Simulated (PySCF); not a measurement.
# C3H5BClN: core binding energies at several levels of theory, part 3 of 4

PySCF 2.14.0. Atoms count from 0. Earlier steps stand in the parts before.

## Step 7: X-ray photoelectron lines: HF, X2C

Job settings and geometry (Å):

```
{"job": {"kind": "xps", "xc": "HF"}, "charge": 0, "multiplicity": 1}
C     -1.652359     1.276717    -1.102980
C     -1.061623     0.858123    -0.130187
C     -0.310285     0.323378     0.990897
B      0.863582    -0.655057     0.561778
N      1.148153    -0.930169    -0.764346
Cl     1.837852    -1.410318     1.846531
H     -2.196003     1.661269    -1.945627
H      0.126235     1.142828     1.589270
H     -0.978756    -0.217626     1.683686
H      1.889548    -1.549454    -1.062112
H      0.598148    -0.512491    -1.507056
```

Level: delta-SCF UKS HF, pcX-2 on the ionised atom, pcseg-1 elsewhere, spin-free X2C.

Output:

```text
ground state, core basis on atom 0 (C), 144 functions
  cycle   1  E = -656.39319602  |g| = 4.51e-01
  cycle   2  E = -656.45988053  |g| = 1.79e-01
  cycle   3  E = -656.46827103  |g| = 7.76e-02
  cycle   4  E = -656.47005255  |g| = 2.28e-02
  cycle   5  E = -656.47019083  |g| = 4.12e-03
  cycle   6  E = -656.47019865  |g| = 1.03e-03
  cycle   7  E = -656.47019935  |g| = 3.78e-04
  E(ground) = -656.47019935 Eh
hole in C 1s of atom 0
  cycle   1  E = -645.23497177  |g| = 1.49e+00
  cycle   2  E = -645.49642883  |g| = 9.34e-01
  cycle   3  E = -645.78332469  |g| = 1.95e-01
  cycle   4  E = -645.79981281  |g| = 5.26e-02
  cycle   5  E = -645.80191192  |g| = 2.57e-02
  cycle   6  E = -645.80399022  |g| = 2.20e-02
  cycle   7  E = -645.80736586  |g| = 1.69e-02
  cycle   8  E = -645.81001157  |g| = 8.43e-03
  cycle   9  E = -645.81013125  |g| = 1.96e-03
  cycle  10  E = -645.81013978  |g| = 8.12e-04
  cycle  11  E = -645.81014090  |g| = 3.45e-04
  E(ion) = -645.81014090 Eh   <S^2> = 1.0834   hole on atom = 1.000   binding energy = 290.075 eV
ground state, core basis on atom 1 (C), 144 functions
  cycle   1  E = -656.47174447  |g| = 2.70e-02
  cycle   2  E = -656.47181573  |g| = 8.86e-03
  cycle   3  E = -656.47182940  |g| = 5.39e-03
  cycle   4  E = -656.47183626  |g| = 3.51e-04
  E(ground) = -656.47183626 Eh
hole in C 1s of atom 1
  cycle   1  E = -645.22136391  |g| = 1.50e+00
  cycle   2  E = -645.42604574  |g| = 9.97e-01
  cycle   3  E = -645.75587502  |g| = 2.28e-01
  cycle   4  E = -645.77787027  |g| = 5.36e-02
  cycle   5  E = -645.78028280  |g| = 2.89e-02
  cycle   6  E = -645.78239331  |g| = 2.71e-02
  cycle   7  E = -645.78572405  |g| = 2.54e-02
  cycle   8  E = -645.79383991  |g| = 1.68e-02
  cycle   9  E = -645.79509916  |g| = 4.19e-03
  cycle  10  E = -645.79501621  |g| = 4.86e-03
  cycle  11  E = -645.79510681  |g| = 2.04e-03
  cycle  12  E = -645.79511357  |g| = 1.39e-03
  cycle  13  E = -645.79512206  |g| = 4.50e-04
  E(ion) = -645.79512206 Eh   <S^2> = 1.2905   hole on atom = 1.000   binding energy = 290.528 eV
ground state, core basis on atom 2 (C), 144 functions
  cycle   1  E = -656.46633936  |g| = 2.52e-02
  cycle   2  E = -656.46639714  |g| = 4.45e-03
  cycle   3  E = -656.46640150  |g| = 2.48e-03
  cycle   4  E = -656.46640290  |g| = 4.97e-04
  E(ground) = -656.46640290 Eh
hole in C 1s of atom 2
  cycle   1  E = -645.21605503  |g| = 1.50e+00
  cycle   2  E = -645.55790513  |g| = 7.67e-01
  cycle   3  E = -645.75676157  |g| = 1.47e-01
  cycle   4  E = -645.76524712  |g| = 5.58e-02
  cycle   5  E = -645.76688439  |g| = 1.61e-02
  cycle   6  E = -645.76726039  |g| = 9.41e-03
  cycle   7  E = -645.76746696  |g| = 4.30e-03
  cycle   8  E = -645.76751804  |g| = 2.60e-03
  cycle   9  E = -645.76753737  |g| = 2.31e-03
  cycle  10  E = -645.76755934  |g| = 2.17e-03
  cycle  11  E = -645.76761904  |g| = 1.82e-03
  cycle  12  E = -645.76769738  |g| = 1.22e-03
  cycle  13  E = -645.76773469  |g| = 6.05e-04
  cycle  14  E = -645.76773869  |g| = 3.39e-04
  E(ion) = -645.76773869 Eh   <S^2> = 0.8069   hole on atom = 1.000   binding energy = 291.125 eV
ground state, core basis on atom 3 (B), 144 functions
  cycle   1  E = -656.46438186  |g| = 3.03e-02
  cycle   2  E = -656.46455285  |g| = 7.37e-03
  cycle   3  E = -656.46456558  |g| = 3.35e-03
  cycle   4  E = -656.46456853  |g| = 8.71e-04
  cycle   5  E = -656.46456876  |g| = 2.66e-04
  E(ground) = -656.46456876 Eh
hole in B 1s of atom 3
  cycle   1  E = -648.80534961  |g| = 1.17e+00
  cycle   2  E = -649.02874953  |g| = 6.40e-01
  cycle   3  E = -649.19823672  |g| = 1.59e-01
  cycle   4  E = -649.21054122  |g| = 3.63e-02
  cycle   5  E = -649.21152902  |g| = 1.81e-02
  cycle   6  E = -649.21211568  |g| = 1.30e-02
  cycle   7  E = -649.21265835  |g| = 1.06e-02
  cycle   8  E = -649.21313912  |g| = 8.94e-03
  cycle   9  E = -649.21381249  |g| = 7.53e-03
  cycle  10  E = -649.21446404  |g| = 5.61e-03
  cycle  11  E = -649.21484488  |g| = 3.07e-03
  cycle  12  E = -649.21491787  |g| = 1.39e-03
  cycle  13  E = -649.21493031  |g| = 7.42e-04
  cycle  14  E = -649.21493256  |g| = 5.88e-04
  cycle  15  E = -649.21493433  |g| = 5.23e-04
  cycle  16  E = -649.21493628  |g| = 4.62e-04
  E(ion) = -649.21493628 Eh   <S^2> = 0.9697   hole on atom = 1.000   binding energy = 197.273 eV
ground state, core basis on atom 4 (N), 144 functions
  cycle   1  E = -656.47774840  |g| = 2.85e-02
  cycle   2  E = -656.47780865  |g| = 4.18e-03
  cycle   3  E = -656.47781218  |g| = 2.32e-03
  cycle   4  E = -656.47781325  |g| = 3.28e-04
  E(ground) = -656.47781325 Eh
hole in N 1s of atom 4
  cycle   1  E = -640.89813927  |g| = 1.84e+00
  cycle   2  E = -641.33533014  |g| = 9.75e-01
  cycle   3  E = -641.58346946  |g| = 1.01e-01
  cycle   4  E = -641.58722053  |g| = 2.25e-02
  cycle   5  E = -641.58767304  |g| = 1.44e-02
  cycle   6  E = -641.58788234  |g| = 6.78e-03
  cycle   7  E = -641.58794366  |g| = 2.30e-03
  cycle   8  E = -641.58795086  |g| = 7.79e-04
  cycle   9  E = -641.58795168  |g| = 1.96e-04
  E(ion) = -641.58795168 Eh   <S^2> = 0.7738   hole on atom = 1.000   binding energy = 405.174 eV
ground state, core basis on atom 5 (Cl), 155 functions
  cycle   1  E = -656.65041056  |g| = 1.16e-01
  cycle   2  E = -656.65063190  |g| = 1.18e-02
  cycle   3  E = -656.65064812  |g| = 5.06e-03
  cycle   4  E = -656.65065321  |g| = 9.84e-04
  cycle   5  E = -656.65065353  |g| = 3.37e-04
  E(ground) = -656.65065353 Eh
hole in Cl 1s of atom 5
  cycle   1  E = -551.45620466  |g| = 5.42e+00
  cycle   2  E = -552.55790159  |g| = 1.13e+00
  cycle   3  E = -552.66559179  |g| = 1.01e-01
  cycle   4  E = -552.66744725  |g| = 1.86e-02
  cycle   5  E = -552.66758026  |g| = 5.50e-03
  cycle   6  E = -552.66759816  |g| = 1.78e-03
  cycle   7  E = -552.66760130  |g| = 7.33e-04
  cycle   8  E = -552.66760199  |g| = 3.33e-04
  E(ion) = -552.66760199 Eh   <S^2> = 0.7526   hole on atom = 1.000   binding energy = 2829.523 eV
hole in Cl 2p of atom 5
  cycle   1  E = -648.63646511  |g| = 1.63e+00
  cycle   2  E = -649.03816481  |g| = 5.44e-01
  cycle   3  E = -649.08019398  |g| = 3.24e-02
  cycle   4  E = -649.08070158  |g| = 1.46e-02
  cycle   5  E = -649.08082222  |g| = 5.73e-03
  cycle   6  E = -649.08086068  |g| = 2.29e-03
  cycle   7  E = -649.08086866  |g| = 8.62e-04
  cycle   8  E = -649.08086979  |g| = 3.93e-04
  E(ion) = -649.08086979 Eh   <S^2> = 0.7577   hole on atom = 1.001   binding energy = 205.984 eV
  2p3/2 = 205.431 eV   2p1/2 = 207.037 eV
```

Run time: 31 s. Hardware: 1 thread of Arm Neoverse V1, shared host; peak memory 0.57 GiB.

The holes in one table. −ε is the ground-state orbital energy:

| hole | stands for | environment | ΔSCF (eV; 2p as the shell's mean) | −ε (eV) | ⟨S²⟩ |
| --- | --- | --- | --- | --- | --- |
| C1s on C0 | C0 | terminal alkyne carbon | 290.07 (doubtful) | 305.7 | 1.083 |
| C1s on C1 | C1 | alkyne carbon | 290.53 (doubtful) | 306.1 | 1.290 |
| C1s on C2 | C2 | propargylic sp3 CH2 bonded to B | 291.13 | 306.1 | 0.807 |
| B1s on B3 | B3 | boron bonded to C, Cl, N | 197.27 (doubtful) | 208.4 | 0.970 |
| N1s on N4 | N4 | nitrogen bonded to B, 2 H | 405.17 | 423.9 | 0.774 |
| Cl1s on Cl5 | Cl5 | chlorine bonded to B | 2829.52 | 2862.5 | 0.753 |
| Cl2p on Cl5 | Cl5 | chlorine bonded to B | 205.97 | 218.1 | 0.758 |

Doubtful: the ion did not converge, its hole moved, or its ⟨S²⟩ is well above 0.75.

With the spin-orbit splitting: Cl5 2p3/2 205.43, 2p1/2 207.04 eV. The table gives each 2p level as the mean over the whole 2p shell (two parts 2p3/2, one part 2p1/2), which differs a little from the single hole in the log.

## Step 8: Core-electron binding energies: SCAN, X2C

Same as in step 7 but for these lines:

```diff
@@ -1,2 +1,2 @@
-{"job": {"kind": "xps", "xc": "HF"}, "charge": 0, "multiplicity": 1}
+{"job": {"kind": "xps", "basis": "pcX-1"}, "charge": 0, "multiplicity": 1}
 C     -1.652359     1.276717    -1.102980
```

With the program's defaults for keys left out, this is: delta-SCF UKS SCAN, pcX-1 on the ionised atom, pcseg-1 elsewhere, spin-free X2C.

Output:

```text
ground state, core basis on atom 0 (C), 123 functions
  cycle   1  E = -658.31626769  |g| = 5.42e-01
  cycle   2  E = -658.28729589  |g| = 6.43e-01
  cycle   3  E = -658.38580878  |g| = 1.36e-01
  cycle   4  E = -658.39059391  |g| = 2.56e-02
  cycle   5  E = -658.39059928  |g| = 2.40e-02
  cycle   6  E = -658.39074545  |g| = 6.38e-03
  cycle   7  E = -658.39075331  |g| = 1.31e-03
  cycle   8  E = -658.39075573  |g| = 3.42e-04
  E(ground) = -658.40571153 Eh
hole in C 1s of atom 0
  cycle   1  E = -647.15437983  |g| = 1.50e+00
  cycle   2  E = -642.33803399  |g| = 2.76e+00
  cycle   3  E = -647.16457768  |g| = 9.33e-01
  cycle   4  E = -647.45045635  |g| = 7.56e-01
  cycle   5  E = -647.68401169  |g| = 2.75e-01
  cycle   6  E = -647.72219830  |g| = 4.59e-02
  cycle   7  E = -647.72309145  |g| = 3.18e-02
  cycle   8  E = -647.72371995  |g| = 1.19e-02
  cycle   9  E = -647.72391830  |g| = 6.48e-03
  cycle  10  E = -647.72404033  |g| = 3.85e-03
  cycle  11  E = -647.72406681  |g| = 2.61e-03
  cycle  12  E = -647.72407312  |g| = 7.40e-04
  cycle  13  E = -647.72407439  |g| = 3.88e-04
  E(ion) = -647.73755609 Eh   <S^2> = 0.8255   hole on atom = 1.000   binding energy = 290.295 eV
ground state, core basis on atom 1 (C), 123 functions
  cycle   1  E = -658.38888673  |g| = 6.36e-02
  cycle   2  E = -658.38189661  |g| = 1.75e-01
  cycle   3  E = -658.38984520  |g| = 7.71e-03
  cycle   4  E = -658.38985526  |g| = 4.51e-03
  cycle   5  E = -658.38986393  |g| = 8.54e-04
  cycle   6  E = -658.38986166  |g| = 3.19e-04
  E(ground) = -658.40495348 Eh
hole in C 1s of atom 1
  cycle   1  E = -647.13777417  |g| = 1.51e+00
  cycle   2  E = -640.94096475  |g| = 2.81e+00
  cycle   3  E = -646.90553031  |g| = 1.01e+00
  cycle   4  E = -647.46397473  |g| = 7.12e-01
  cycle   5  E = -647.65025425  |g| = 3.00e-01
  cycle   6  E = -647.69437928  |g| = 8.66e-02
  cycle   7  E = -647.69880072  |g| = 2.44e-02
  cycle   8  E = -647.69941980  |g| = 1.22e-02
  cycle   9  E = -647.69975110  |g| = 8.94e-03
  cycle  10  E = -647.69998503  |g| = 6.40e-03
  cycle  11  E = -647.70008043  |g| = 3.91e-03
  cycle  12  E = -647.70010148  |g| = 2.02e-03
  cycle  13  E = -647.70010504  |g| = 6.92e-04
  cycle  14  E = -647.70010482  |g| = 1.53e-04
  E(ion) = -647.71362687 Eh   <S^2> = 0.8701   hole on atom = 1.000   binding energy = 290.926 eV
ground state, core basis on atom 2 (C), 123 functions
  cycle   1  E = -658.38800525  |g| = 4.61e-02
  cycle   2  E = -658.38634625  |g| = 9.08e-02
  cycle   3  E = -658.38833901  |g| = 2.42e-02
  cycle   4  E = -658.38848948  |g| = 3.93e-03
  cycle   5  E = -658.38849257  |g| = 1.42e-03
  cycle   6  E = -658.38849305  |g| = 2.03e-04
  E(ground) = -658.40308277 Eh
hole in C 1s of atom 2
  cycle   1  E = -647.12741569  |g| = 1.51e+00
  cycle   2  E = -646.30720647  |g| = 1.86e+00
  cycle   3  E = -647.43121874  |g| = 6.98e-01
  cycle   4  E = -647.55908834  |g| = 4.84e-01
  cycle   5  E = -647.68251420  |g| = 8.74e-02
  cycle   6  E = -647.68557183  |g| = 4.15e-02
  cycle   7  E = -647.68638053  |g| = 1.16e-02
  cycle   8  E = -647.68645292  |g| = 5.17e-03
  cycle   9  E = -647.68647835  |g| = 2.84e-03
  cycle  10  E = -647.68648905  |g| = 1.73e-03
  cycle  11  E = -647.68650113  |g| = 1.12e-03
  cycle  12  E = -647.68650789  |g| = 7.10e-04
  cycle  13  E = -647.68651065  |g| = 3.90e-04
  E(ion) = -647.69980004 Eh   <S^2> = 0.7696   hole on atom = 1.000   binding energy = 291.251 eV
ground state, core basis on atom 3 (B), 123 functions
  cycle   1  E = -658.38538438  |g| = 3.36e-02
  cycle   2  E = -658.38509630  |g| = 4.23e-02
  cycle   3  E = -658.38547705  |g| = 1.91e-02
  cycle   4  E = -658.38556191  |g| = 7.81e-03
  cycle   5  E = -658.38557737  |g| = 1.30e-03
  cycle   6  E = -658.38557742  |g| = 2.85e-04
  E(ground) = -658.40138399 Eh
hole in B 1s of atom 3
  cycle   1  E = -650.73281355  |g| = 1.18e+00
  cycle   2  E = -648.28904180  |g| = 2.16e+00
  cycle   3  E = -650.92593208  |g| = 5.92e-01
  cycle   4  E = -651.07770776  |g| = 3.62e-01
  cycle   5  E = -651.11297387  |g| = 2.44e-01
  cycle   6  E = -651.14221673  |g| = 7.84e-02
  cycle   7  E = -651.14494535  |g| = 3.20e-02
  cycle   8  E = -651.14552750  |g| = 1.41e-02
  cycle   9  E = -651.14572032  |g| = 7.11e-03
  cycle  10  E = -651.14581739  |g| = 4.89e-03
  cycle  11  E = -651.14586558  |g| = 2.64e-03
  cycle  12  E = -651.14587712  |g| = 1.15e-03
  cycle  13  E = -651.14587877  |g| = 5.24e-04
  cycle  14  E = -651.14587915  |g| = 2.94e-04
  E(ion) = -651.15982428 Eh   <S^2> = 0.8206   hole on atom = 1.000   binding energy = 197.053 eV
ground state, core basis on atom 4 (N), 123 functions
  cycle   1  E = -658.38841952  |g| = 3.70e-02
  cycle   2  E = -658.38784711  |g| = 6.06e-02
  cycle   3  E = -658.38864859  |g| = 5.84e-03
  cycle   4  E = -658.38863365  |g| = 9.09e-03
  cycle   5  E = -658.38865763  |g| = 6.35e-04
  cycle   6  E = -658.38865797  |g| = 1.13e-04
  E(ground) = -658.40130955 Eh
hole in N 1s of atom 4
  cycle   1  E = -642.79242737  |g| = 1.86e+00
  cycle   2  E = -640.93484461  |g| = 2.42e+00
  cycle   3  E = -643.27506693  |g| = 5.94e-01
  cycle   4  E = -643.40848809  |g| = 3.55e-01
  cycle   5  E = -643.44352720  |g| = 2.72e-01
  cycle   6  E = -643.48160643  |g| = 7.41e-02
  cycle   7  E = -643.48419550  |g| = 1.98e-02
  cycle   8  E = -643.48441796  |g| = 6.21e-03
  cycle   9  E = -643.48444395  |g| = 1.98e-03
  cycle  10  E = -643.48444611  |g| = 8.76e-04
  cycle  11  E = -643.48444732  |g| = 2.60e-04
  E(ion) = -643.49567265 Eh   <S^2> = 0.7630   hole on atom = 1.000   binding energy = 405.603 eV
ground state, core basis on atom 5 (Cl), 135 functions
  cycle   1  E = -658.56920955  |g| = 3.15e-01
  cycle   2  E = -658.56872471  |g| = 6.66e-02
  cycle   3  E = -658.56739862  |g| = 9.81e-02
  cycle   4  E = -658.56966259  |g| = 6.17e-03
  cycle   5  E = -658.56966177  |g| = 4.58e-03
  cycle   6  E = -658.56966692  |g| = 9.14e-04
  cycle   7  E = -658.56966717  |g| = 1.87e-04
  E(ground) = -658.56819768 Eh
hole in Cl 1s of atom 5
  cycle   1  E = -553.37775329  |g| = 5.47e+00
  cycle   2  E = -553.57869834  |g| = 2.21e+00
  cycle   3  E = -554.05019224  |g| = 1.01e+00
  cycle   4  E = -554.45130631  |g| = 5.37e-01
  cycle   5  E = -554.54095692  |g| = 3.63e-01
  cycle   6  E = -554.60773914  |g| = 9.87e-02
  cycle   7  E = -554.61183734  |g| = 4.23e-02
  cycle   8  E = -554.61264846  |g| = 1.05e-02
  cycle   9  E = -554.61270652  |g| = 2.46e-03
  cycle  10  E = -554.61270890  |g| = 9.99e-04
  cycle  11  E = -554.61270942  |g| = 1.65e-04
  E(ion) = -554.62118426 Eh   <S^2> = 0.7521   hole on atom = 1.000   binding energy = 2828.542 eV
hole in Cl 2p of atom 5
  cycle   1  E = -650.51231279  |g| = 1.70e+00
  cycle   2  E = -650.44470047  |g| = 1.26e+00
  cycle   3  E = -650.85806129  |g| = 4.24e-01
  cycle   4  E = -650.92683215  |g| = 2.70e-01
  cycle   5  E = -650.95468145  |g| = 1.43e-01
  cycle   6  E = -650.96488564  |g| = 4.24e-02
  cycle   7  E = -650.96573552  |g| = 1.18e-02
  cycle   8  E = -650.96580553  |g| = 2.03e-03
  cycle   9  E = -650.96580752  |g| = 9.42e-04
  cycle  10  E = -650.96580795  |g| = 2.53e-04
  E(ion) = -650.97469996 Eh   <S^2> = 0.7514   hole on atom = 1.001   binding energy = 206.630 eV
  2p3/2 = 206.037 eV   2p1/2 = 207.679 eV
```

Run time: 39 s. Hardware: 1 thread of Arm Neoverse V1, shared host; peak memory 0.48 GiB.

The holes in one table. −ε is the ground-state orbital energy:

| hole | stands for | environment | ΔSCF (eV; 2p as the shell's mean) | −ε (eV) | ⟨S²⟩ |
| --- | --- | --- | --- | --- | --- |
| C1s on C0 | C0 | terminal alkyne carbon | 290.30 | 273.4 | 0.825 |
| C1s on C1 | C1 | alkyne carbon | 290.93 (doubtful) | 273.8 | 0.870 |
| C1s on C2 | C2 | propargylic sp3 CH2 bonded to B | 291.25 | 274.1 | 0.770 |
| B1s on B3 | B3 | boron bonded to C, Cl, N | 197.05 | 181.3 | 0.821 |
| N1s on N4 | N4 | nitrogen bonded to B, 2 H | 405.60 | 386.2 | 0.763 |
| Cl1s on Cl5 | Cl5 | chlorine bonded to B | 2828.54 | 2763.5 | 0.752 |
| Cl2p on Cl5 | Cl5 | chlorine bonded to B | 206.58 | 193.2 | 0.751 |

Doubtful: the ion did not converge, its hole moved, or its ⟨S²⟩ is well above 0.75.

With the spin-orbit splitting: Cl5 2p3/2 206.04, 2p1/2 207.68 eV. The table gives each 2p level as the mean over the whole 2p shell (two parts 2p3/2, one part 2p1/2), which differs a little from the single hole in the log.

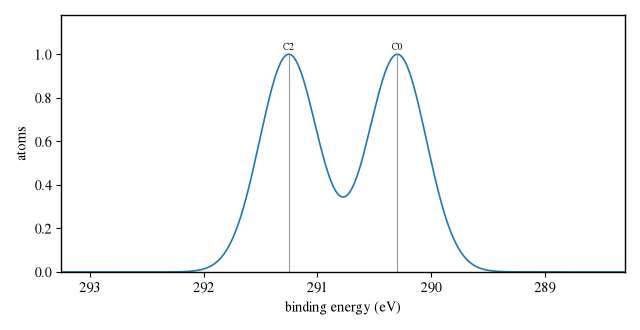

The C1s photoelectron lines, weighted by the number of atoms. Only 2 of the 3 C atoms are covered by sound results. Lines are broadened to a width of 0.60 eV (Gaussian).

(Continued in part 4 of 4.)
